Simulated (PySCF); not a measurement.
# One shape, several levels: CH4Si (SMILES C[SiH])

Wanted: a comparison of 3 runs (M06-2X/STO-3G, CCSDT/STO-3G, CISD/STO-3G) of CH4Si. The job is set up through a Python script.

Program for the calculation: PySCF 2.14.0.

**1. The molecule**

The species is CH4Si (6 atoms), meant as a singlet with charge 0. SMILES: `C[SiH]`. The Si2–H6 distance was set to 2.296 Å, away from the relaxed value. At this shape the atoms don't form one bonded unit as the SMILES string has it.

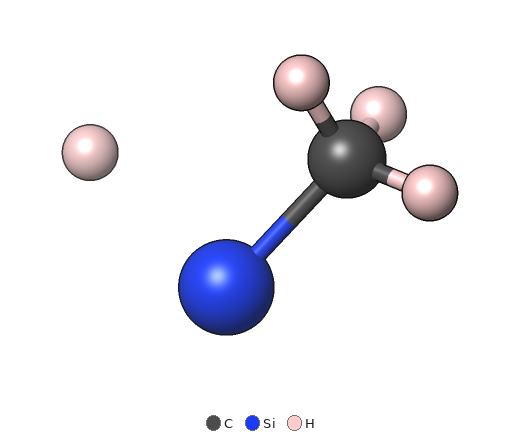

The structure, seen from a chosen angle (carbon dark grey, silicon blue, hydrogen pink).

**2. The energy at M06-2X/STO-3G (run 1)**

The input, run.py:

```python
from pyscf import gto, dft

mol = gto.Mole()
mol.atom = [
    ('C', (0.294050, -1.021101, -0.451150)),
    ('Si', (1.304850, -0.445301, 1.041450)),
    ('H', (-0.769350, -1.065201, -0.183050)),
    ('H', (0.602550, -1.990701, -0.843850)),
    ('H', (0.363550, -0.273101, -1.251650)),
    ('H', (0.142200, 1.520000, 1.284000)),
]
mol.basis = 'sto-3g'
mol.verbose = 3
mol.charge = 0
mol.max_memory = 1860
mol.build()

calc0 = dft.RKS(mol)
calc0.xc = 'm06-2x'
calc0.grids.level = 5
calc0.conv_tol = 1e-10
calc0.kernel()
if not calc0.converged:
    calc0 = calc0.newton().run(calc0.mo_coeff, calc0.mo_occ)

etot = calc0.e_tot
print('Final energy', etot)
```

Launch:

```bash
$ OMP_NUM_THREADS=1 python run.py
```

Standard output:

```text
converged SCF energy = -325.979387134324
Final energy -325.97938713432364
```

Wall time 3.9 s (1 thread of Arm Neoverse V1, shared host); peak memory 0.2 GiB.

**3. A single-point energy at CCSDT/STO-3G (run 2)**

The input, input.py:

```python
from pyscf import gto, cc

system = gto.M(
    atom='''
C      0.555674    -1.929601    -0.852550
Si     2.465809    -0.841497     1.968055
H     -1.453861    -2.012938    -0.345914
H      1.138654    -3.761880    -1.594645
H      0.687010    -0.516086    -2.365276
H      0.268719     2.872384     2.426408
''',
    unit='bohr',
    max_memory=1860,
    basis='sto-3g',
    verbose=4,
)

hf = system.RHF()
hf.conv_tol = 1e-10
hf.kernel()
if not hf.converged:
    hf = hf.newton().run(hf.mo_coeff, hf.mo_occ)

mycc = cc.CCSDT(hf, frozen=6)
mycc.kernel()
e_final = mycc.e_tot
print(f'total energy: {e_final:.8f} hartree')
```

Launch:

```bash
$ OMP_NUM_THREADS=1 python input.py
```

Standard output:

```text
PySCF version 2.14.0

[... 75 lines left out ...]
WARN: A large `blksize` is being used, which may cause large memory consumption
[... 7 lines left out ...]
WARN: A large `blksize_oooo` is being used, which may cause large memory consumption
[... 29 lines left out ...]
RCCSDT converged
[... 3 lines left out ...]
total energy: -325.28611487 hartree
```

Wall time 1.2 s (1 thread of Arm Neoverse V1, shared host); peak memory 0.12 GiB.

**4. A single-point energy at CISD/STO-3G (run 3)**

The input, input.py:

```python
from pyscf import gto, scf, ci

molecule = gto.Mole()
molecule.atom = [
    ('C', (0.294050, -1.021101, -0.451150)),
    ('Si', (1.304850, -0.445301, 1.041450)),
    ('H', (-0.769350, -1.065201, -0.183050)),
    ('H', (0.602550, -1.990701, -0.843850)),
    ('H', (0.363550, -0.273101, -1.251650)),
    ('H', (0.142200, 1.520000, 1.284000)),
]
molecule.max_memory = 1860
molecule.basis = 'sto-3g'
molecule.charge = 0
molecule.verbose = 3
molecule.spin = 0
molecule.build()

mf = scf.RHF(molecule)
mf.conv_tol = 1e-10
mf.kernel()
if not mf.converged:
    mf = mf.newton().run(mf.mo_coeff, mf.mo_occ)

cisd = ci.CISD(mf, frozen=6)
cisd.kernel()
etot = cisd.e_tot
print('Final energy', etot)
```

Launch:

```bash
$ OMP_NUM_THREADS=1 python input.py
```

Standard output:

```text
converged SCF energy = -325.123234923071
E(RCISD) = -325.2682384057069  E_corr = -0.1450034826363168
Final energy -325.2682384057069
```

Wall time 0.7 s (1 thread of Arm Neoverse V1, shared host); peak memory 0.1 GiB.

**5. All runs side by side**

```csv
run,level,integration grid,frozen core orbitals,energy (Eh),dipole moment (D) of the reference,HOMO energy (eV),LUMO energy (eV),wall time
1,M06-2X/STO-3G,5,–,-325.979387,1.88,-3.72,2.19,3.9 s
2,CCSDT/STO-3G,–,6,-325.286115,2.26,-4.88,5.52,1.2 s
3,CISD/STO-3G,–,6,-325.268238,2.26,-4.88,5.52,0.7 s
```

**6. Summary of results**

| quantity | value |
| --- | --- |
| run 3: total energy | -325.26824 Eh |
| run 3: dipole moment (Hartree–Fock density) | 2.26 D |
| run 3: HOMO energy (Hartree–Fock orbitals) | -4.88 eV |
| run 3: LUMO energy (Hartree–Fock orbitals) | 5.52 eV |
| run 3: HOMO–LUMO gap (Hartree–Fock orbitals) | 10.40 eV |
| run 3: correlation energy (6 core orbitals frozen) | -145.0 mEh |

In words: In run 2 the T1 diagnostic is large, so a single reference may not serve. In runs 1, 2, 3 the basis is minimal, so dipoles, gaps and forces are rough. All runs together took 5.8 s, the longest 3.9 s.
